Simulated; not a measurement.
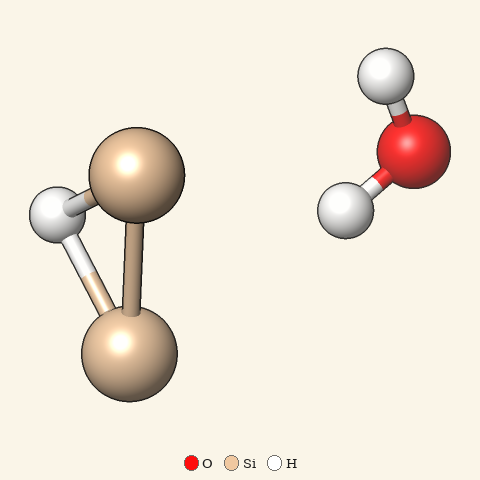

State: charge −1, singlet. Computed geometry: PBE0-D4/def2-TZVPD optimisation. No frequency run is at hand to confirm it as a minimum. Method: RKS PBE0-D4/def2-TZVPPD.

What is the HOMO energy (Kohn–Sham orbital)?

−0.85 eV.

Run time: the PBE0-D4/def2-TZVPPD run behind this (6 atoms in its input) took 0.95 s on 2 threads of AMD EPYC 9R45. The host was shared, and the program was a development build.
